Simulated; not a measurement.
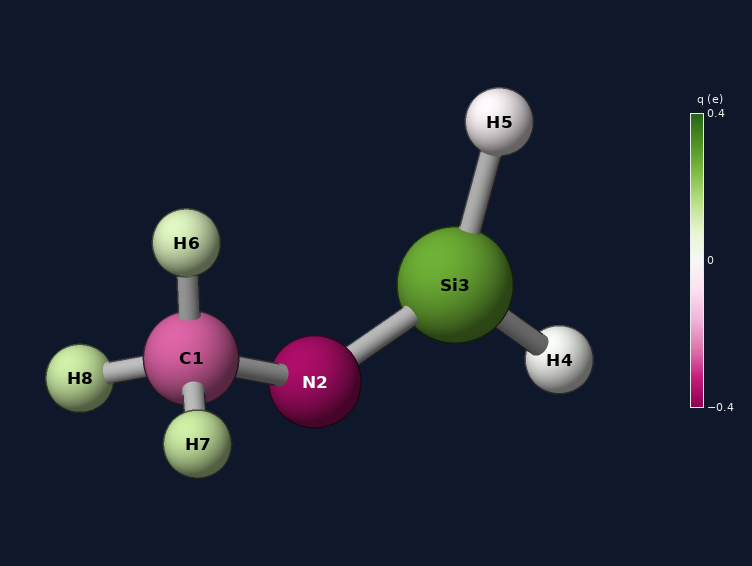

Atoms are coloured by their Mulliken charges. The computed structure is the end point of a PBE0-D4/def2-TZVP optimisation. No frequency run is at hand to confirm it as a minimum. Level of theory: RKS PBE0-D4/def2-TZVP.

Question: Which atom carries the highest charge (most positive or least negative)?

Answer: Si3 (0.27 e).

Question: And the lowest?

Answer: N2 (−0.36 e).

Give the Mulliken charges atom by atom.

```csv
atom,value (e)
C1,−0.26
N2,−0.36
Si3,0.27
H4,0.01
H5,−0.02
H6,0.10
H7,0.13
H8,0.13
```

Mulliken values depend strongly on the basis set and can even reverse the polarity of a bond.

Timing: the PBE0-D4/def2-TZVP run behind this (8 atoms in its input) took 14 s on 2 threads of Arm Neoverse V1. The host was shared with other jobs. The program was a development build.
